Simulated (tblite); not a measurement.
## Saddle-point search of C$_{3}$H$_{7}$FSn

- system: C$_{3}$H$_{7}$FSn
- method: GFN2-xTB saddle search (eigenvector following) and harmonic vibrations, gas phase (tblite 0.8.0)

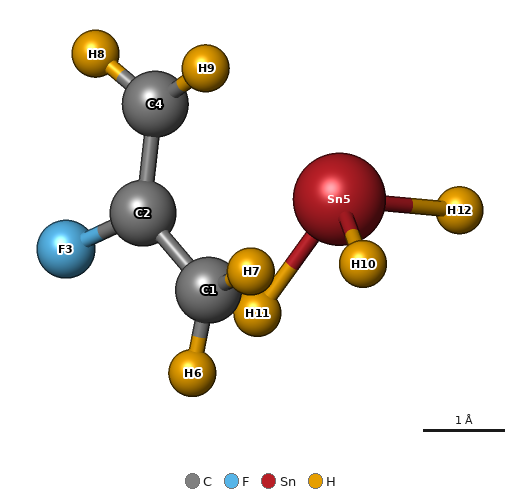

The structure as given in the input (ball-and-stick view, seen at a tilt; atoms are numbered from 1 in the order of the input). Sticks mark near contacts. Bond lengths as drawn: C–C 1.37 to 1.39 Å, C–F 1.35 Å, C–H 1.07 to 1.09 Å and H–Sn 1.82 to 2.00 Å.

**Input file**
```
{"job": {"xc": "GFN2-xTB", "basis": "xTB", "kind": "saddle"}, "charge": 0, "multiplicity": 1}
C     -1.012609    -0.889782     0.173084
C     -0.861770     0.164228    -0.717253
F     -0.607802    -0.160431    -2.007732
C     -0.796445     1.495207    -0.407276
Sn     1.819615     0.093266     0.593126
H     -0.988147    -1.889440    -0.201787
H     -1.531207    -0.732351     1.090238
H     -0.714672     2.210591    -1.219408
H     -1.136808     1.855123     0.552677
H      0.426702    -0.769063     1.600616
H      1.707114    -1.191256    -0.687101
H      3.696028    -0.186092     1.230817
```

The first line tells a small driver script what to run in tblite; the rest is the geometry in Å.

Launch command:
```bash
OMP_NUM_THREADS=1 python <driver script> task.json out
```

**The program's output**
```
step      E/eV     max force
  0    -454.62128   0.5734
  1    -454.67293   0.3723
  2    -454.72904   0.2606
  3    -454.78397   0.2232
  4    -454.83624   0.2271
  5    -454.90034   0.2502
  6    -454.94981   0.2036
  7    -454.99694   0.1916
  8    -455.06603   0.1890
  9    -455.11829   0.1747
 10    -455.15973   0.1871
 11    -455.18898   0.1521
 12    -455.23326   0.1388
 13    -455.25727   0.1377
 14    -455.28897   0.1164
 15    -455.30816   0.1184
 16    -455.33169   0.0833
 17    -455.34877   0.0785
 18    -455.36262   0.0686
 19    -455.37203   0.0761
 20    -455.37878   0.0607
 21    -455.38369   0.0337
 22    -455.38628   0.0493
 23    -455.38768   0.0341
 24    -455.38816   0.0142
 25    -455.38829   0.0064
 26    -455.38831   0.0010
lowest wavenumbers (cm-1): -910.2 69.2 146.8 212.9 274.6 303.6
```

**Trajectory as extended XYZ (Å, eV, eV/Å), 12 frames, from step=0 to step=26**
```
12
Properties=species:S:1:pos:R:3:forces:R:3 step=0 energy=-454.62128
C    -1.0126   -0.8898    0.1731   -0.1340  -0.1640   0.3840
C    -0.8618    0.1642   -0.7173    0.1550   0.1660  -0.0090
F    -0.6078   -0.1604   -2.0077   -0.0070  -0.0220   0.1990
C    -0.7964    1.4952   -0.4073    0.0730  -0.0690  -0.1220
Sn    1.8196    0.0933    0.5931    0.4850   0.2900   0.0970
H    -0.9881   -1.8894   -0.2018   -0.0020  -0.2220  -0.1070
H    -1.5312   -0.7324    1.0902   -0.3640   0.1020   0.0740
H    -0.7147    2.2106   -1.2194    0.1080  -0.1370   0.2950
H    -1.1368    1.8551    0.5527    0.1950  -0.1210  -0.1430
H     0.4267   -0.7691    1.6006   -0.3040   0.0310  -0.4000
H     1.7071   -1.1913   -0.6871    0.1010   0.0650  -0.1120
H     3.6960   -0.1861    1.2308   -0.3060   0.0810  -0.1540
12
Properties=species:S:1:pos:R:3:forces:R:3 step=2 energy=-454.72904
C    -1.0623   -0.9172    0.1626   -0.0780  -0.0790   0.1310
C    -0.8617    0.1278   -0.7129    0.0460   0.0540   0.0240
F    -0.5796   -0.1890   -1.9964   -0.0330  -0.0470   0.0810
C    -0.7244    1.4547   -0.3774    0.1350  -0.0930  -0.0250
Sn    1.7843    0.1784    0.5391    0.0960   0.1220   0.0410
H    -0.9974   -1.9228   -0.2025   -0.0750  -0.0890  -0.0220
H    -1.5567   -0.7497    1.0944   -0.1610   0.0350   0.0300
H    -0.6281    2.1857   -1.1672    0.1530  -0.0920   0.1410
H    -1.0918    1.8015    0.5741    0.1590  -0.0690  -0.0350
H     0.4900   -0.6306    1.5970   -0.1480  -0.0140  -0.2140
H     1.7205   -1.1006   -0.7036    0.0490   0.1150  -0.0890
H     3.5072   -0.2382    1.1928   -0.1440   0.1570  -0.0630
12
Properties=species:S:1:pos:R:3:forces:R:3 step=4 energy=-454.83624
C    -1.0930   -0.9421    0.1737   -0.0940   0.0500   0.0300
C    -0.8642    0.0887   -0.7035    0.0000   0.0420   0.0620
F    -0.6084   -0.2394   -1.9879   -0.0280  -0.0340   0.0250
C    -0.6295    1.4097   -0.3584    0.1090  -0.1430   0.0180
Sn    1.7350    0.2438    0.5347   -0.0220   0.0080  -0.0210
H    -1.0391   -1.9529   -0.1820   -0.1220  -0.0560  -0.0080
H    -1.5676   -0.7566    1.1149   -0.0680   0.0050  -0.0090
H    -0.5220    2.1379   -1.1463    0.1490  -0.0590   0.0630
H    -1.0082    1.7690    0.5831    0.0960  -0.0340  -0.0010
H     0.4951   -0.5963    1.5510   -0.0800  -0.0870  -0.0960
H     1.7227   -0.9222   -0.7882    0.0750   0.0840  -0.0220
H     3.3793   -0.2396    1.2090   -0.0150   0.2230  -0.0400
12
Properties=species:S:1:pos:R:3:forces:R:3 step=7 energy=-454.99694
C    -1.1493   -0.9481    0.1990   -0.0510  -0.0010   0.0300
C    -0.8705    0.0676   -0.6804    0.0020   0.0400   0.0240
F    -0.6312   -0.2748   -1.9647   -0.0250  -0.0290   0.0210
C    -0.5276    1.3676   -0.3227    0.0500  -0.0870   0.0090
Sn    1.6880    0.2468    0.5417    0.0180  -0.0380   0.0360
H    -1.1510   -1.9591   -0.1694   -0.1340   0.0120   0.0190
H    -1.6645   -0.7492    1.1169   -0.0400   0.0340   0.0050
H    -0.3808    2.0924   -1.1070    0.0940  -0.0460   0.0240
H    -0.9205    1.7495    0.6049    0.0400  -0.0030  -0.0030
H     0.4019   -0.7127    1.4250   -0.0460  -0.1350  -0.1000
H     1.7944   -0.8741   -0.8010    0.1110   0.0650  -0.0400
H     3.4112   -0.0059    1.1578   -0.0190   0.1890  -0.0250
12
Properties=species:S:1:pos:R:3:forces:R:3 step=9 energy=-455.11829
C    -1.2045   -0.9455    0.2173   -0.0220  -0.0700   0.0720
C    -0.8793    0.0523   -0.6636    0.0070   0.0570  -0.0150
F    -0.6485   -0.3017   -1.9462   -0.0270  -0.0240   0.0190
C    -0.4630    1.3340   -0.2979    0.0240  -0.0430   0.0010
Sn    1.6676    0.2185    0.5592    0.0490  -0.0370   0.0520
H    -1.2844   -1.9532   -0.1554   -0.1220   0.0470   0.0220
H    -1.7154   -0.7145    1.1322   -0.0040   0.0320  -0.0060
H    -0.2815    2.0486   -1.0853    0.0670  -0.0470   0.0220
H    -0.8786    1.7444    0.6084    0.0340  -0.0040  -0.0040
H     0.3663   -0.8520    1.3216   -0.0880  -0.1130  -0.1000
H     1.8992   -0.8193   -0.8268    0.1070   0.0450  -0.0450
H     3.4221    0.1885    1.1366   -0.0250   0.1580  -0.0190
12
Properties=species:S:1:pos:R:3:forces:R:3 step=11 energy=-455.18898
C    -1.2462   -0.9472    0.2210   -0.0500  -0.0290  -0.0450
C    -0.8838    0.0382   -0.6548   -0.0080  -0.0070   0.0270
F    -0.6620   -0.3173   -1.9382   -0.0280  -0.0070   0.0170
C    -0.4111    1.3056   -0.2776    0.0170  -0.0610   0.0270
Sn    1.6520    0.1876    0.5713    0.0240  -0.0690  -0.0360
H    -1.3974   -1.9468   -0.1543   -0.0940   0.0920   0.0340
H    -1.7209   -0.6884    1.1476   -0.0160   0.0140   0.0170
H    -0.2097    2.0120   -1.0680    0.0560  -0.0380   0.0160
H    -0.8506    1.7373    0.6089    0.0460  -0.0090  -0.0170
H     0.3596   -0.9343    1.2736    0.0050  -0.0840  -0.0670
H     1.9714   -0.7727   -0.8529    0.0770   0.0500   0.0170
H     3.3986    0.3260    1.1234   -0.0290   0.1490   0.0100
12
Properties=species:S:1:pos:R:3:forces:R:3 step=14 energy=-455.28897
C    -1.3102   -0.9441    0.2347   -0.0320  -0.0300   0.0010
C    -0.9024    0.0248   -0.6367    0.0090   0.0270   0.0100
F    -0.7094   -0.3325   -1.9240   -0.0280   0.0050   0.0150
C    -0.3387    1.2586   -0.2493    0.0050  -0.0630  -0.0040
Sn    1.6530    0.1180    0.5720    0.0600  -0.0410  -0.0190
H    -1.5712   -1.9172   -0.1491   -0.0520   0.0770   0.0280
H    -1.7395   -0.6560    1.1770    0.0060  -0.0030  -0.0060
H    -0.1075    1.9526   -1.0431    0.0300  -0.0260   0.0070
H    -0.7769    1.7240    0.6208    0.0320  -0.0070  -0.0030
H     0.3290   -1.0754    1.1534   -0.0160  -0.0550  -0.0370
H     2.1301   -0.7364   -0.8733    0.0620   0.0260   0.0080
H     3.3437    0.5835    1.1176   -0.0750   0.0890   0.0000
12
Properties=species:S:1:pos:R:3:forces:R:3 step=16 energy=-455.33169
C    -1.3442   -0.9417    0.2393   -0.0190  -0.0320   0.0110
C    -0.9112    0.0210   -0.6259    0.0210   0.0440  -0.0010
F    -0.7433   -0.3285   -1.9186   -0.0260   0.0040   0.0140
C    -0.2874    1.2267   -0.2299   -0.0170  -0.0520  -0.0160
Sn    1.6575    0.0654    0.5663    0.0650  -0.0080   0.0020
H    -1.6683   -1.8912   -0.1538   -0.0310   0.0490   0.0220
H    -1.7452   -0.6457    1.1917    0.0090   0.0020   0.0040
H    -0.0437    1.9175   -1.0232    0.0180  -0.0180  -0.0010
H    -0.7159    1.7086    0.6365    0.0230  -0.0040  -0.0010
H     0.3054   -1.1484    1.0950   -0.0220  -0.0370  -0.0290
H     2.2296   -0.7447   -0.8683    0.0550   0.0180  -0.0070
H     3.2667    0.7610    1.0910   -0.0750   0.0360   0.0040
12
Properties=species:S:1:pos:R:3:forces:R:3 step=18 energy=-455.36262
C    -1.3848   -0.9334    0.2534   -0.0290  -0.0220   0.0300
C    -0.9360    0.0178   -0.6147    0.0240   0.0380  -0.0040
F    -0.8150   -0.3284   -1.9142   -0.0200   0.0140   0.0290
C    -0.2427    1.1913   -0.2268   -0.0260  -0.0430  -0.0210
Sn    1.6734    0.0149    0.5394    0.0470  -0.0170  -0.0470
H    -1.7809   -1.8568   -0.1372    0.0010   0.0530   0.0330
H    -1.7273   -0.6288    1.2276    0.0230  -0.0180  -0.0390
H     0.0077    1.8727   -1.0265   -0.0010  -0.0070  -0.0060
H    -0.6410    1.6953    0.6425    0.0120  -0.0100  -0.0170
H     0.2980   -1.2273    1.0090   -0.0090  -0.0160  -0.0090
H     2.4008   -0.7156   -0.8783    0.0170   0.0340   0.0320
H     3.1477    0.8983    1.1258   -0.0380  -0.0060   0.0190
12
Properties=species:S:1:pos:R:3:forces:R:3 step=21 energy=-455.38369
C    -1.4130   -0.9164    0.2924   -0.0080  -0.0050   0.0130
C    -0.9915    0.0183   -0.6057    0.0160   0.0140  -0.0070
F    -0.9694   -0.3340   -1.9102   -0.0080   0.0090   0.0280
C    -0.2209    1.1594   -0.2707   -0.0190  -0.0090  -0.0080
Sn    1.7025   -0.0292    0.4671    0.0250  -0.0050  -0.0220
H    -1.8859   -1.8162   -0.0633    0.0040   0.0150   0.0110
H    -1.6552   -0.6030    1.2932    0.0110  -0.0070  -0.0240
H     0.0099    1.8203   -1.0939   -0.0020  -0.0030   0.0010
H    -0.5526    1.6938    0.6090    0.0060  -0.0070  -0.0130
H     0.2999   -1.3003    0.8688   -0.0070  -0.0050   0.0000
H     2.6731   -0.5922   -0.8921   -0.0010   0.0150   0.0220
H     3.0031    0.8995    1.3055   -0.0180  -0.0100  -0.0010
12
Properties=species:S:1:pos:R:3:forces:R:3 step=23 energy=-455.38768
C    -1.4218   -0.9053    0.3164   -0.0040  -0.0020   0.0110
C    -1.0236    0.0210   -0.6000    0.0210   0.0140  -0.0090
F    -1.0669   -0.3326   -1.9044   -0.0010   0.0090   0.0310
C    -0.2117    1.1440   -0.3024   -0.0230  -0.0070  -0.0060
Sn    1.7185   -0.0542    0.4161    0.0290   0.0000  -0.0180
H    -1.9337   -1.7932   -0.0144    0.0070   0.0110   0.0070
H    -1.6029   -0.5890    1.3293    0.0060  -0.0070  -0.0250
H     0.0019    1.7934   -1.1398   -0.0020  -0.0020   0.0050
H    -0.4988    1.6938    0.5839    0.0040  -0.0080  -0.0130
H     0.3039   -1.3361    0.7895   -0.0070  -0.0040   0.0040
H     2.8335   -0.5115   -0.8829   -0.0140   0.0090   0.0230
H     2.9016    0.8698    1.4088   -0.0170  -0.0120  -0.0090
12
Properties=species:S:1:pos:R:3:forces:R:3 step=26 energy=-455.38831
C    -1.4222   -0.8994    0.3285    0.0000   0.0000   0.0000
C    -1.0374    0.0234   -0.5967    0.0000   0.0000   0.0000
F    -1.1149   -0.3299   -1.8991    0.0000   0.0000   0.0000
C    -0.2074    1.1375   -0.3195    0.0000   0.0000   0.0000
Sn    1.7256   -0.0674    0.3866    0.0010   0.0000   0.0000
H    -1.9512   -1.7816    0.0113    0.0000   0.0000   0.0000
H    -1.5729   -0.5821    1.3454    0.0000   0.0000   0.0000
H    -0.0043    1.7822   -1.1629    0.0000   0.0000   0.0000
H    -0.4703    1.6932    0.5703    0.0000   0.0000   0.0000
H     0.3070   -1.3516    0.7524    0.0000   0.0000   0.0000
H     2.9087   -0.4701   -0.8695    0.0000   0.0000   0.0000
H     2.8393    0.8459    1.4532    0.0000   0.0000   0.0000
```

**Key numbers**

```json
{"quantity": "outcome", "value": "converged"}
{"quantity": "total energy", "value": "−455.3883 eV"}
{"quantity": "point group", "value": "C1"}
{"quantity": "hardware", "value": "1 CPU thread, shared host"}
{"quantity": "wall time", "value": "5.1 s"}
{"quantity": "peak memory", "value": "0.2 GiB"}
```

Hardware used: one thread of Intel Xeon Platinum 8259CL. The machine was shared with other jobs.
